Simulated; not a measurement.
# Calculations on C2H9NO2Si

Part 1: Relaxation

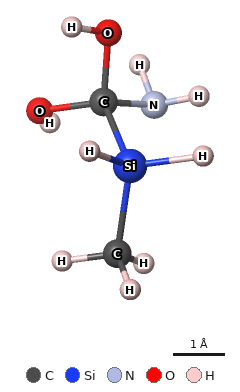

C₂H₉NO₂Si, before the relaxation. A ball-and-stick model, seen from a free direction.

The run was meant to prepare an end point of a later path (inversion) calculation, from a guessed geometry; whether the relaxed structure still is that end point isn't judged here.

Computed with RKS BHLYP/def2-SVP.

Input
```yaml
crystal:
  periodic: [false, false, false]
  atoms:
    - { symbol: C, position_ang: [-0.7912, -1.5282, -1.3351] }
    - { symbol: Si, position_ang: [0.0847, -1.154, 0.2232] }
    - { symbol: C, position_ang: [0.11, 0.752, 0.5943] }
    - { symbol: "N", position_ang: [1.0381, 1.4294, -0.3738] }
    - { symbol: O, position_ang: [0.7054, 1.1035, 1.8316] }
    - { symbol: O, position_ang: [-1.1075, 1.4061, 0.5406] }
    - { symbol: H, position_ang: [-1.8426, -1.1172, -1.2756] }
    - { symbol: H, position_ang: [-0.8377, -2.5388, -1.5667] }
    - { symbol: H, position_ang: [-0.3593, -0.9714, -2.1565] }
    - { symbol: H, position_ang: [1.4816, -1.6773, 0.1322] }
    - { symbol: H, position_ang: [-0.5723, -1.8656, 1.3805] }
    - { symbol: H, position_ang: [1.9109, 1.0018, -0.302] }
    - { symbol: H, position_ang: [1.0838, 2.3709, 0.0122] }
    - { symbol: H, position_ang: [0.0643, 0.7493, 2.523] }
    - { symbol: H, position_ang: [-0.99, 1.9887, -0.1985] }
basis:
  gaussian: { orbitals: def2-SVP }
hamiltonian:
  xc: { name: BHLYP }
relax:
  f_tol: 0.015
  max_steps: 40
```

Command:
```bash
dft run input.yaml --threads 2 --pin off --max-ram 3072MiB --backend cpu --events-out ev --progress --plain --runs-dir out
```

Where does the relaxation end?

Answer. The energy falls by 0.575 eV in 13 accepted moves (16 points after the start). The largest force component goes from 3.6 to 0.014 eV/Å. The line search rejected the trial steps at points 7, 9, 13 of the run, counted from 0. The atom that moves furthest after the best rigid fit is H15 (0.54 Å). By element the largest moves are H 0.54 Å, O 0.14 Å, C 0.13 Å, Si 0.06 Å, N 0.05 Å. Near-neighbour distances that change, for instance: C3–N4 1.502 → 1.423 Å, C1–H8 1.038 → 1.094 Å, O5–H14 1.007 → 0.956 Å, C1–Si2 1.826 → 1.874 Å. Among the angles between lasting bonds that change: N4–C3–O5 101.0° → 110.1°, C3–N4–H13 101.6° → 108.7°, Si2–C3–O6 116.4° → 109.6°. Among other motions, groups turn about C3–O6 by about 35°.

Final geometry:

```xyz
15

C    -0.8272   -1.4181   -1.3448
Si    0.1111   -1.1057    0.2470
C     0.2297    0.7777    0.6206
N     1.0578    1.4442   -0.3256
O     0.7125    0.9892    1.9158
O    -1.0543    1.3476    0.5781
H    -1.8423   -1.0159   -1.2782
H    -0.9033   -2.4877   -1.5593
H    -0.3221   -0.9362   -2.1867
H     1.4840   -1.6677    0.1631
H    -0.5875   -1.7260    1.3997
H     1.9716    1.0172   -0.3795
H     1.1897    2.4039   -0.0240
H     0.0157    0.7876    2.5392
H    -1.2571    1.5392   -0.3359
```

The end point in the same view:

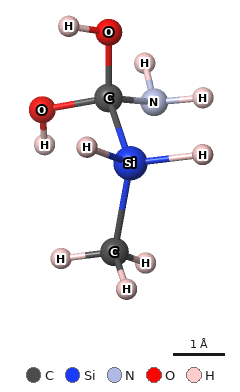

Part 2: Relaxation

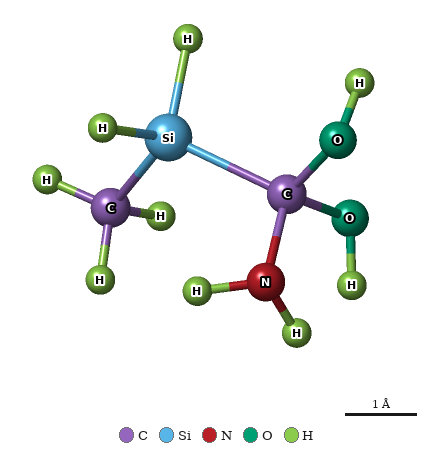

C$_{2}$H$_{9}$NO$_{2}$Si, before the relaxation. A ball-and-stick model, seen at a tilt.

The run was meant to prepare an end point of a later path (inversion) calculation, from a guessed geometry; whether the relaxed structure still is that end point isn't judged here.

Level of theory: RKS BHLYP/def2-SVP.

Input file:
```yaml
crystal:
  periodic: [false, false, false]
  atoms:
    - { symbol: C, position_ang: [-0.7912, -1.5282, -1.3351] }
    - { symbol: Si, position_ang: [0.0847, -1.154, 0.2232] }
    - { symbol: C, position_ang: [0.11, 0.752, 0.5943] }
    - { symbol: "N", position_ang: [1.0381, 1.4294, -0.3738] }
    - { symbol: O, position_ang: [0.7054, 1.1035, 1.8316] }
    - { symbol: O, position_ang: [-1.1075, 1.4061, 0.5406] }
    - { symbol: H, position_ang: [-1.8426, -1.1172, -1.2756] }
    - { symbol: H, position_ang: [-0.8377, -2.5388, -1.5667] }
    - { symbol: H, position_ang: [-0.3593, -0.9714, -2.1565] }
    - { symbol: H, position_ang: [1.4816, -1.6773, 0.1322] }
    - { symbol: H, position_ang: [-0.5723, -1.8656, 1.3805] }
    - { symbol: H, position_ang: [1.38153, 0.75188, -0.98437] }
    - { symbol: H, position_ang: [0.39892, 2.04756, -0.87063] }
    - { symbol: H, position_ang: [0.0643, 0.7493, 2.523] }
    - { symbol: H, position_ang: [-0.99, 1.9887, -0.1985] }
basis:
  gaussian: { orbitals: def2-SVP }
hamiltonian:
  xc: { name: BHLYP }
relax:
  f_tol: 0.015
  max_steps: 40
```

Launched with:
```bash
dft run input.yaml --threads 2 --pin off --max-ram 3072MiB --backend cpu --events-out ev --progress --plain --runs-dir out
```

> What does the optimiser find from here?

Over 16 accepted moves (17 points after the start) the energy falls by 1.172 eV. The largest force component goes from 2.8 to 0.0084 eV/Å. The line search rejected the trial step at point 12 of the run, counted from 0. H12 moves most after the best rigid fit: 1.14 Å. By element the largest moves are H 1.14 Å, O 0.25 Å, N 0.25 Å, C 0.16 Å, Si 0.06 Å. Among the contacts that change: C3–N4 1.502 → 1.428 Å, C1–H8 1.038 → 1.094 Å, O5–H14 1.007 → 0.955 Å, C1–Si2 1.826 → 1.873 Å. Bond angles that change, for instance: Si2–C3–O6 116.4° → 106.0°, C3–N4–H13 101.6° → 110.8°, N4–C3–O6 107.8° → 113.9°. Among other motions, groups turn about C3–N4 by about 80°, C3–O6 by about 65°. Cost: 57 s on 2 threads of AMD EPYC 9R14 (Zen 4), on a shared host, peak memory 0.38 GiB.

Final geometry:

```xyz
15

C    -0.7377   -1.6478   -1.3853
Si    0.0335   -1.1722    0.2541
C     0.1476    0.7355    0.4383
N     0.9929    1.2886   -0.5712
O     0.7411    1.1073    1.6460
O    -1.1742    1.2080    0.3961
H    -1.7251   -1.1889   -1.4850
H    -0.8521   -2.7324   -1.4666
H    -0.1155   -1.3146   -2.2211
H     1.3945   -1.7363    0.3938
H    -0.7925   -1.6689    1.3859
H     0.5198    1.3220   -1.4610
H     1.2993    2.2187   -0.3137
H     0.1875    0.7945    2.3589
H    -1.1551    2.1626    0.4952
```

After the run, drawn alike:

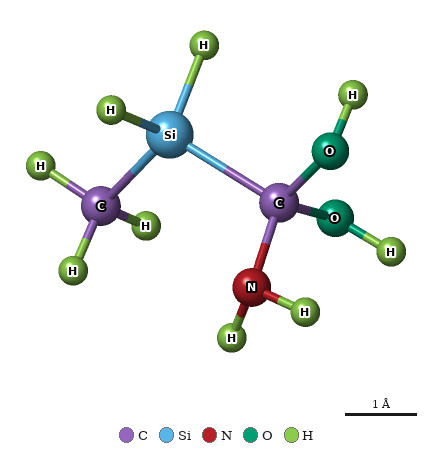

Part 3: Path

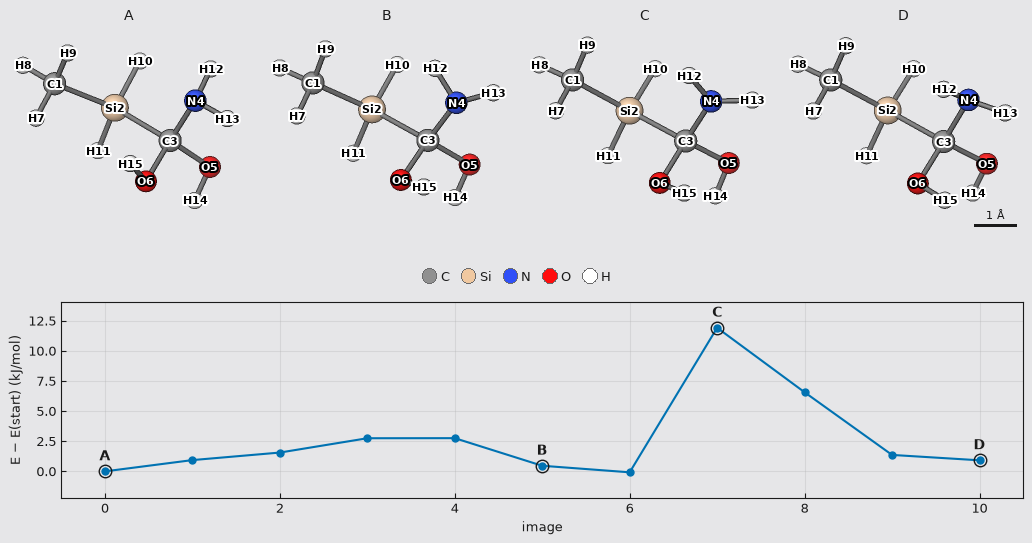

A nudged-elastic-band calculation for C2H9NO2Si. Images are numbered from 0 (start) to 10 (end). Frames A to D are images 0, 5, 7, 10. Style: ball-and-stick. Shown from a free direction.

Level of theory: RKS BHLYP/def2-SVP. Settings: 9 movable images; climbing image; force threshold 0.05 eV/Å; iteration limit 38; starting path through a guess of the saddle point.

Question: What happens along the path, and what is the barrier?

Answer: The path has more than one stage, and so few images may leave a stage unresolved. No bond forms or breaks between the ends. Bond angles that change up to the highest image, for instance: H12–N4–H13 107.3° → 119.8°, C3–N4–H13 108.7° → 118.9°. The highest point, image 7, lies 11.9 kJ/mol above the start and 11.0 kJ/mol above the end; the end is at +0.9 kJ/mol relative to the start. The profile has 2 maxima (images 4, 7) with a dip at image 6 (−0.1 kJ/mol), so the process runs in steps. The band converged in 14 iterations. The largest component of the band force went from 43 to 0.036 eV/Å. The climbing image converged on the top of the path. Its vibrational analysis gives one imaginary mode (591i cm⁻¹), as a transition state must have.

Cost: 6.5 min on 2 threads of AMD EPYC 9R14 (Zen 4), with other jobs on the host, peak memory 0.37 GiB.
